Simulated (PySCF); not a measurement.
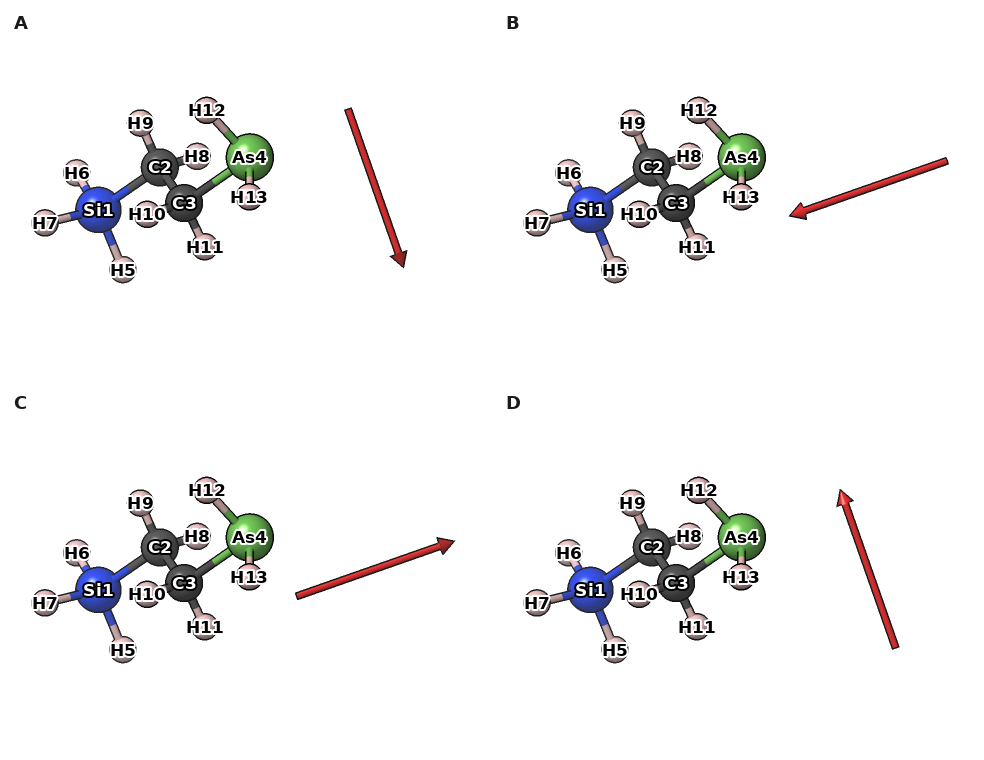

The same molecule four times, each with an arrow. The computed structure is the end point of a PBE0-D3(BJ)/def2-SVP optimisation. No frequency run is at hand to confirm it as a minimum. Method: HF/pcSseg-2, gas phase (PySCF 2.14.0).

Which arrow points along the dipole moment, from the negative to the positive end?

Answer. B. The dipole moment is 0.48 D; it points from the side of As4 to the side of H7 (the outermost atoms at the two ends).

Run time: the HF/pcSseg-2 NMR shielding run behind this (13 atoms in its input) took 25 s (wall time) on one thread of Arm Neoverse V2, with a peak memory of 1.3 GiB. The host was shared, so the time is rough.
